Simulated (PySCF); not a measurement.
**CH₃Al₂F₅: NMR shielding calculation**

The run: NMR shielding calculation of CH₃Al₂F₅. Method and program: GIAO PBE0/pcSseg-1 NMR shielding, non-relativistic, gas phase (PySCF 2.14.0).

The geometry comes from this level: PBE0-D3(BJ)/def2-SVP. Figures and captions count atoms from 1; the log counts them from 0 in places.

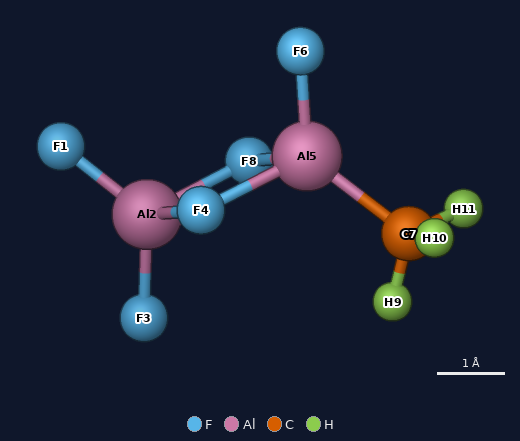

The input geometry (ball-and-stick view, seen at a tilt; atoms are numbered from 1 in the order of the input). Sticks mark near contacts.

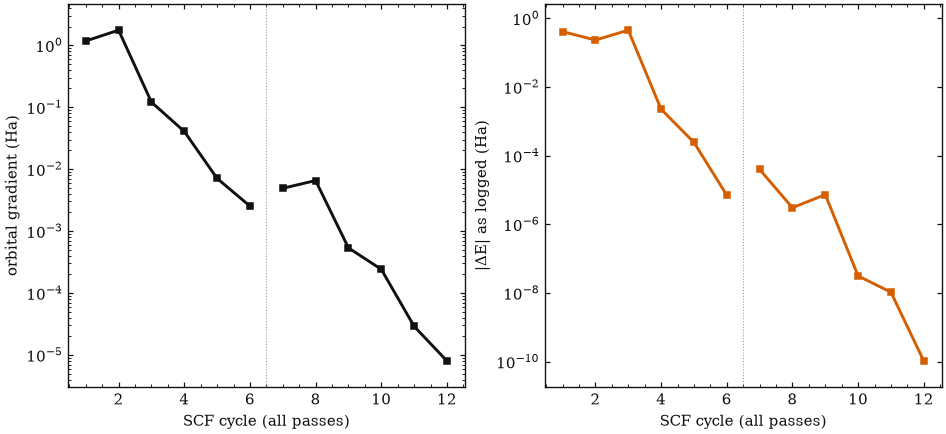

Convergence of the self-consistent field: orbital gradient and size of the energy change against the SCF cycle. The dotted line marks the change from a coarse to the final integration grid. The first 6 cycles use a coarse grid, the final grid takes over at cycle 7, and the field converges after 12 cycles in all.

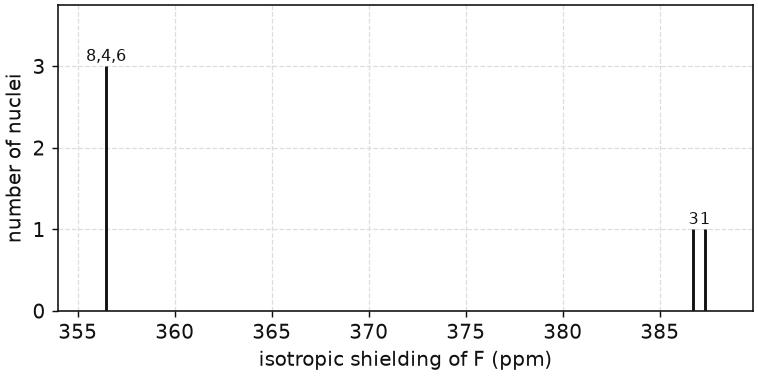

Isotropic shieldings of the fluorine nuclei in this fixed geometry, labelled by atom number; shielding grows to the right, so chemical shift grows to the left. The least shielded is F8 (356.4 ppm), the most shielded F1 (387.3 ppm).

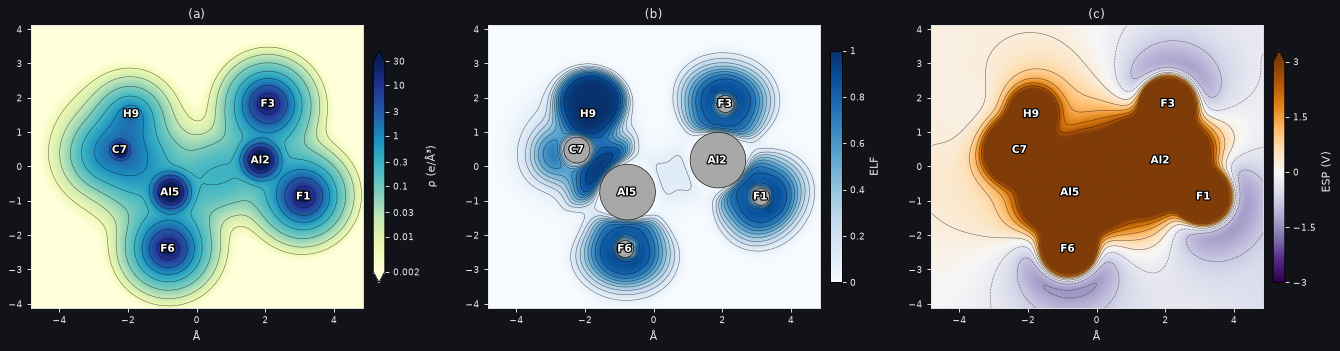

(a) electron density; (b) ELF; (c) electrostatic potential on the plane of atoms F1, Al2 and F3. Grey discs, where drawn, cover atomic cores. Atoms in the plane: F, Al, C and H. Al–F (1.65 Å): ρ is about 0.88 e/Å³ halfway; the ELF peaks at about 0.85 in the valence shell of F, 0.5 Å from its nucleus, and is about 0.35 at the midpoint. C–Al (1.92 Å): ρ at the midpoint is about 0.77 e/Å³; the ELF peaks at about 0.95 between the atoms (a polar covalent bond). C–H (1.10 Å): ρ is about 1.9 e/Å³ halfway; the ELF climbs to about 1 towards the hydrogen, as it does in any bond to H; a covalent bond by its length.

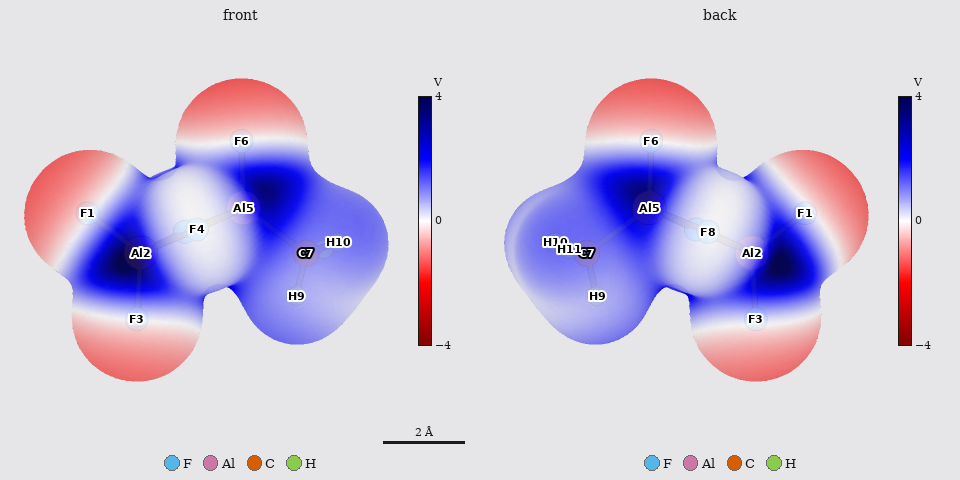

The molecular electrostatic potential painted on the density surface at 0.002 e/bohr³, seen face on and from behind; red is negative and blue positive. A positive charge is drawn to the negative regions and a negative charge to the positive ones.

These pictures come from the run below.

## The input
```
{"job": {"kind": "nmr", "xc": "PBE0", "basis": "pcSseg-1"}, "charge": 0, "multiplicity": 1}
F     -2.783927    -2.055628    -0.693035
Al    -1.183004    -1.675188    -0.713220
F     -0.040715    -2.652221    -1.389030
F     -0.610426    -1.053650     0.875693
Al    -0.298132     0.714068     0.429290
F     -1.548601     1.589790     1.078509
C      1.560965     1.187725     0.404859
F     -0.901620     0.039555    -1.183730
H      2.182720     0.376129    -0.004248
H      1.926707     1.416586     1.418274
H      1.728753     2.084300    -0.213186
```

The first line tells a small driver script what to run in PySCF; the rest is the geometry in Å.

Launched with:
```bash
OMP_NUM_THREADS=1 python <driver script> task.json out
```

## What the program printed
```
coarse grid: 11624 points
cycle   1  E = -1023.3453438219  dE =  4.087e-01  |g| = 1.169e+00  |ddm| = 3.113e+00
cycle   2  E = -1023.1136897044  dE =  2.317e-01  |g| = 1.747e+00  |ddm| = 1.644e+00
cycle   3  E = -1023.5632623665  dE = -4.496e-01  |g| = 1.204e-01  |ddm| = 1.010e+00
cycle   4  E = -1023.5655079867  dE = -2.246e-03  |g| = 4.053e-02  |ddm| = 8.576e-02
cycle   5  E = -1023.5657495452  dE = -2.416e-04  |g| = 7.069e-03  |ddm| = 2.040e-02
cycle   6  E = -1023.5657565850  dE = -7.040e-06  |g| = 2.526e-03  |ddm| = 5.159e-03
final grid: 109128 points
cycle   7  E = -1023.6365036873  dE = -3.958e-05  |g| = 4.899e-03  |ddm| = 1.168e-02
cycle   8  E = -1023.6365006671  dE =  3.020e-06  |g| = 6.532e-03  |ddm| = 6.454e-03
cycle   9  E = -1023.6365079522  dE = -7.285e-06  |g| = 5.354e-04  |ddm| = 3.709e-03
cycle  10  E = -1023.6365079834  dE = -3.123e-08  |g| = 2.412e-04  |ddm| = 4.066e-04
cycle  11  E = -1023.6365079939  dE = -1.044e-08  |g| = 2.901e-05  |ddm| = 1.505e-04
cycle  12  E = -1023.6365079940  dE = -1.039e-10  |g| = 8.006e-06  |ddm| = 2.037e-05
converged SCF energy = -1023.6365079940

GIAO shielding tensors (ppm)
atom      isotropic    diamagn.    paramagn.     s11        s22        s33       span
  0 F      387.325     466.882     -79.557    336.609    354.856    470.511    133.902
  1 Al     525.870     792.211    -266.341    464.983    514.046    598.580    133.596
  2 F      386.736     468.407     -81.671    340.177    355.534    464.497    124.320
  3 F      356.389     473.754    -117.365    320.830    359.268    389.069     68.238
  4 Al     470.867     793.961    -323.094    394.028    412.908    605.666    211.638
  5 F      356.636     468.572    -111.936    283.214    329.822    456.873    173.659
  6 C      204.457     253.579     -49.122    200.402    204.398    208.571      8.168
  7 F      356.356     473.813    -117.456    320.594    359.100    389.376     68.782
  8 H       31.565      30.904       0.661     26.044     29.558     39.093     13.049
  9 H       31.486      28.768       2.719     26.548     27.899     40.012     13.464
 10 H       31.470      29.008       2.462     26.562     27.998     39.851     13.289
```

## Summary

| quantity | value |
| --- | --- |
| outcome | converged |
| total energy | −1023.636508 hartree |
| HOMO | −9.68 eV |
| LUMO | −0.78 eV |
| dipole moment | 2.73 D |
| isotropic shielding, F | 356.4 to 387.3 ppm |
| isotropic shielding, Al | 470.9 to 525.9 ppm |
| isotropic shielding, C | 204.5 ppm |
| isotropic shielding, H | 31.5 to 31.6 ppm |
| hardware | 1 CPU thread, shared host |
| wall time | 41 s |
| peak memory | 0.89 GiB |

Hardware used: one thread of Intel Xeon Platinum 8259CL. The machine was shared with other jobs.
